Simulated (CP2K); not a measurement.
**C2F3N (cyanotrifluoromethane) at PBE/cc-pVDZ**

What is the vertical ionisation energy of C2F3N (cyanotrifluoromethane) at PBE/cc-pVDZ? 

Program for the calculation: CP2K 2026.2.

2 further runs of the same task are left out: 2 that didn't finish.

### Step 1. The molecule

C2F3N: 6 atoms, total charge 0, spin state singlet. As SMILES, `N#CC(F)(F)F`. The shape is that of a PBE0-D4/def2-TZVP optimisation.

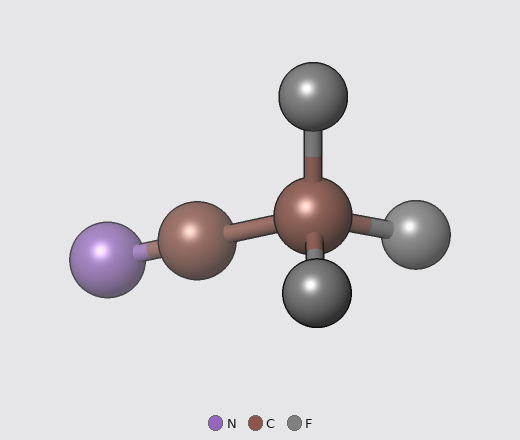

Viewed from a chosen angle; nitrogen purple, carbon brown, fluorine grey.

### Step 2. A single-point energy at PBE/cc-pVDZ

gas.inp

```
&FORCE_EVAL
 METHOD QUICKSTEP
 &DFT
  BASIS_SET_FILE_NAME ./cc_pvdz.basis
  POTENTIAL_FILE_NAME POTENTIAL
  &QS
   METHOD GAPW
   EPS_DEFAULT 1.0E-10
  &END
  &MGRID
   CUTOFF 280
   REL_CUTOFF 50
   NGRIDS 4
  &END
  &POISSON
   PERIODIC NONE
   POISSON_SOLVER MULTIPOLE
  &END
  &SCF
   SCF_GUESS ATOMIC
   EPS_SCF 1.0E-07
   MAX_SCF 80
   ADDED_MOS 10
   &DIAGONALIZATION
    ALGORITHM STANDARD
   &END
   &MIXING
    METHOD DIRECT_P_MIXING
    ALPHA 0.4
   &END
  &END
  &XC
   &XC_FUNCTIONAL
    &GGA_X_PBE
    &END
    &GGA_C_PBE
    &END
   &END
  &END
  &PRINT
   &MOMENTS
    PERIODIC F
    REFERENCE COM
    MAX_MOMENT 1
   &END
   &MO ON
    ENERGIES T
    OCCUPATION_NUMBERS T
    NDIGITS 6
    &EACH
     QS_SCF 0
    &END
    ADD_LAST NUMERIC
   &END
   &LOWDIN ON
   &END
   &HIRSHFELD OFF
   &END
  &END
 &END
 &SUBSYS
  &CELL
   ABC 9.3 9.9 9
   PERIODIC NONE
  &END
  &COORD
   SCALED T
   N    0.62570430   0.35152020   0.61027778
   C    0.56808065   0.44187374   0.55742222
   C    0.49360753   0.55866162   0.48908889
   F    0.37429570   0.51811616   0.42185556
   F    0.57832796   0.61738889   0.38972222
   F    0.45932796   0.64847980   0.59251111
  &END
  &KIND N
   BASIS_SET cc-pVDZ
   POTENTIAL ALL
   LEBEDEV_GRID 194
   RADIAL_GRID 100
  &END
  &KIND C
   BASIS_SET cc-pVDZ
   POTENTIAL ALL
   LEBEDEV_GRID 194
   RADIAL_GRID 100
  &END
  &KIND F
   BASIS_SET cc-pVDZ
   POTENTIAL ALL
   LEBEDEV_GRID 194
   RADIAL_GRID 100
  &END
 &END
&END
&GLOBAL
 PROJECT gas
 RUN_TYPE ENERGY
 PRINT_LEVEL MEDIUM
&END
```

On the command line:

```
OMP_NUM_THREADS=1 cp2k.psmp -i gas.inp -o gas.out
```

The log of the run:

```text
CP2K| version string:                                       CP2K version 2026.2
 CP2K| Input file name                                                   gas.inp

 GLOBAL| Basis set file name                                     ./cc_pvdz.basis
 GLOBAL| Potential file name                                           POTENTIAL
 GLOBAL| Coordinate file name                                      __STD_INPUT__
 GLOBAL| Method name                                                        CP2K
 GLOBAL| Project name                                                        gas
 GLOBAL| Run type                                                         ENERGY
 GLOBAL| FFT library                                                       FFTW3
 GLOBAL| Diagonalization library                                       ScaLAPACK
 GLOBAL| Global print level                                               MEDIUM
 GLOBAL| Total number of message passing processes                             1
 GLOBAL| Number of threads for this process                                    1
 GLOBAL| CPU model name                                                  UNKNOWN

 CELL| Volume [angstrom^3]:                                           828.630000
 CELL| Vector a [angstrom]:       9.300     0.000     0.000   |a| =     9.300000
 CELL| Vector b [angstrom]:       0.000     9.900     0.000   |b| =     9.900000
 CELL| Vector c [angstrom]:       0.000     0.000     9.000   |c| =     9.000000
 CELL| Angle (b,c), alpha [degree]:                                    90.000000
 CELL| Angle (a,c), beta  [degree]:                                    90.000000
 CELL| Angle (a,b), gamma [degree]:                                    90.000000
 CELL| Numerically orthorhombic:                                             YES
 CELL| Periodicity                                                          NONE

 GENERATE|  Preliminary Number of Bonds generated:                             0
 GENERATE|  Achieved consistency in connectivity generation.

 PW_GRID| Information for grid number                                          1
 PW_GRID| Cutoff [a.u.]                                                     32.5
 PW_GRID| spherical cutoff:                                                   NO
 PW_GRID|   Bounds   1              0      49                Points:          50
 PW_GRID|   Bounds   2              0      49                Points:          50
 PW_GRID|   Bounds   3              0      49                Points:          50
 PW_GRID| Volume element (a.u.^3)  0.4473E-01     Volume (a.u.^3)      5591.8725
 PW_GRID| Grid span                                                    HALFSPACE

 DFT| Spin restricted Kohn-Sham (RKS) calculation                            RKS
 DFT| Multiplicity                                                             1
 DFT| Number of spin states                                                    1
 DFT| Charge                                                                   0
 DFT| Self-interaction correction (SIC)                                       NO
 DFT| Cutoffs: density                                              1.000000E-10
 DFT|          gradient                                             1.000000E-10
 DFT|          tau                                                  1.000000E-10
 DFT|          cutoff_smoothing_range                               0.000000E+00
 DFT| XC density smoothing                                                  NONE
 DFT| XC derivatives                                                          PW

 FUNCTIONAL| GGA_X_PBE:
 FUNCTIONAL| {scale=1.000, spin-unpolarized}
 FUNCTIONAL| GGA_C_PBE:
 FUNCTIONAL| {scale=1.000, spin-unpolarized}

 QS| Method:                                                                GAPW
 QS| Density plane wave grid type                        NON-SPHERICAL FULLSPACE
 QS| Number of grid levels:                                                    4
 QS| Density cutoff [a.u.]:                                                140.0
 QS| Multi grid cutoff [a.u.]: 1) grid level                               140.0
 QS|                           2) grid level                                46.7
 QS|                           3) grid level                                15.6
 QS|                           4) grid level                                 5.2
 QS| Grid level progression factor:                                          3.0
 QS| Relative density cutoff [a.u.]:                                        25.0
 QS| Interaction thresholds: eps_pgf_orb:                                1.0E-05
 QS|                         eps_filter_matrix:                          0.0E+00
 QS|                         eps_core_charge:                            1.0E-12
 QS|                         eps_rho_gspace:                             1.0E-10
 QS|                         eps_rho_rspace:                             1.0E-10
 QS|                         eps_gvg_rspace:                             1.0E-05
 QS|                         eps_ppl:                                    1.0E-02
 QS|                         eps_ppnl:                                   1.0E-07
 QS| GAPW|      One center basis from orbital basis primitives
 QS| GAPW|                   eps_fit:                                    1.0E-04
 QS| GAPW|                   eps_iso:                                    1.0E-12
 QS| GAPW|                   eps_svd:                                    1.0E-08
 QS| GAPW|                   eps_cpc:                                    1.0E-10
 QS| GAPW|   atom-r-grid: quadrature:                                     GC_LOG
 QS| GAPW|      atom-s-grid:  max l :                                          4
[... 180 lines left out ...]
  Step     Update method      Time    Convergence         Total energy    Change
[... 1 line left out ...]
  Decoupling Energy:                                               0.0000117428
[... 1 line left out ...]
  Decoupling Energy:                                               0.0000633210
[... 1 line left out ...]
  Decoupling Energy:                                               0.0000118742
[... 1 line left out ...]
  Decoupling Energy:                                               0.0000908469
[... 1 line left out ...]
  Decoupling Energy:                                               0.0000287797
[... 1 line left out ...]
  Decoupling Energy:                                               0.0000871184
[... 1 line left out ...]
  Decoupling Energy:                                               0.0000399944
[... 1 line left out ...]
  Decoupling Energy:                                               0.0000809858
[... 1 line left out ...]
  Decoupling Energy:                                               0.0000627089
[... 1 line left out ...]
  Decoupling Energy:                                               0.0000628430
[... 1 line left out ...]
  Decoupling Energy:                                               0.0000625394
[... 1 line left out ...]
  Decoupling Energy:                                               0.0000627301
[... 1 line left out ...]
  Decoupling Energy:                                               0.0000627133
[... 1 line left out ...]
  Decoupling Energy:                                               0.0000627050
[... 1 line left out ...]
  Decoupling Energy:                                               0.0000627058
[... 1 line left out ...]
  Decoupling Energy:                                               0.0000627062
[... 1 line left out ...]
  Decoupling Energy:                                               0.0000627062
[... 2 lines left out ...]
  *** SCF run converged in    17 steps ***

  Electronic density on regular grids:        -31.1968560698       14.8031439302
  Core density on regular grids:               46.0000000000        0.0000000000
  Hard and soft densities (Lebedev):          -60.3109082780      -45.5076797797
  Total Rho_soft + Rho1_hard - Rho1_soft      -46.0000845681
  Total charge density (r-space):              -0.0000845681
  Total Rho_soft + Rho0_soft (g-space):        -0.0000848801

  Overlap energy of the core charge distribution:               0.00003424156632
  Self energy of the core charge distribution:               -419.71523903568158
  Core Hamiltonian energy:                                    -36.19314804775941
  Hartree energy:                                              63.61214792666782
  Exchange-correlation energy:                                -16.70995409818713

  GAPW| Exc from hard and soft atomic rho1:                   -31.97096471651388
  GAPW| local Eh = 1 center integrals:                         10.92430245134146

  Total energy:                                              -430.05282127856640

 MO| EIGENVALUES AND OCCUPATION NUMBERS
 MO|
 MO|  Index      Eigenvalue [a.u.]        Eigenvalue [eV]             Occupation
 MO|      1             -24.338411            -662.281839               2.000000
 MO|      2             -24.338371            -662.280746               2.000000
 MO|      3             -24.338359            -662.280416               2.000000
[... 29 lines of this table left out ...]
 MO|     33               0.393984              10.720853               0.000000
 MO| Sum:                                                              46.000000
 MO| E(Fermi):           -0.341245 a.u.         -9.285735 eV
 MO| Band gap:            0.286426 a.u.          7.794044 eV

 !-----------------------------------------------------------------------------!
                     Mulliken Population Analysis

 #  Atom  Element  Kind  Atomic population                           Net charge
       1     N        1          7.065900                             -0.065900
       2     C        2          6.101013                             -0.101013
       3     C        2          5.549434                              0.450566
       4     F        3          9.094467                             -0.094467
       5     F        3          9.094597                             -0.094597
       6     F        3          9.094590                             -0.094590
 # Total charge                             46.000000                  0.000000

 !-----------------------------------------------------------------------------!

 LOWDIN POPULATION ANALYSIS

 #  Atom  Element  Kind  Atomic population                           Net charge
       1     N        1          7.106651                             -0.106651
       2     C        2          5.903478                              0.096522
       3     C        2          5.831595                              0.168405
       4     F        3          9.052700                             -0.052700
       5     F        3          9.052783                             -0.052783
       6     F        3          9.052795                             -0.052795
 # Total charge                             46.000000                  0.000000

 ELECTRIC/MAGNETIC MOMENTS
  Reference Point [Bohr]              8.94051991     10.00817861      8.55407980
  Charges
    Electronic=    -46.00000000    Core=    46.00000000    Total=     0.00000000
  Dipoles are based on the traditional operator.
  Dipole moment [Debye]
    X= -0.6785520E+00 Y=  0.1129536E+01 Z= -0.6034126E+00  Total=      1.4492730

 ENERGY| Total FORCE_EVAL ( QS ) energy [hartree]           -430.052821278566398

 MEMORY| Estimated peak process memory [MiB]                                 496

 -------------------------------------------------------------------------------
 ----                             MULTIGRID INFO                            ----
 -------------------------------------------------------------------------------
 count for grid        1:          43572          cutoff [a.u.]          140.00
 count for grid        2:           3312          cutoff [a.u.]           46.67
 count for grid        3:            924          cutoff [a.u.]           15.56
 count for grid        4:             20          cutoff [a.u.]            5.19
 total gridlevel count  :          47828

 -------------------------------------------------------------------------------
 -                                                                             -
 -                                T I M I N G                                  -
 -                                                                             -
 -------------------------------------------------------------------------------
 SUBROUTINE                       CALLS  ASD         SELF TIME        TOTAL TIME
                                MAXIMUM       AVERAGE  MAXIMUM  AVERAGE  MAXIMUM
 CP2K                                 1  1.0    0.012    0.012   13.876   13.876
 qs_energies                          1  2.0    0.000    0.000   13.601   13.601
 scf_env_do_scf                       1  3.0    0.000    0.000   13.461   13.461
 scf_env_do_scf_inner_loop           17  4.0    0.001    0.001   13.461   13.461
 qs_ks_update_qs_env                 17  5.0    0.000    0.000   12.066   12.066
 rebuild_ks_matrix                   17  6.0    0.000    0.000   12.065   12.065
 qs_ks_build_kohn_sham_matrix        17  7.0    0.003    0.003   12.065   12.065
 qs_vxc_create                       17  8.0    0.000    0.000    5.632    5.632
 xc_vxc_pw_create                    17  9.0    0.075    0.075    5.631    5.631
 fft_wrap_pw1pw2                    311 10.3    0.005    0.005    5.502    5.502
 fft_wrap_pw1pw2_140                206 11.7    0.042    0.042    5.315    5.315
 calculate_vxc_atom                  17  8.0    0.496    0.496    3.701    3.701
 xc_rho_set_and_dset_create          17 10.0    0.051    0.051    3.391    3.391
 fft3d_s                            312 12.3    3.223    3.223    3.230    3.230
 xc_functional_eval                 442 10.1    0.002    0.002    3.027    3.027
 -------------------------------------------------------------------------------

 -------------------------------------------------------------------------------
```

Wall time 14 s (1 thread of Arm Neoverse V1, shared host); peak memory 0.48 GiB.

(Continued in part 2 of 2.)
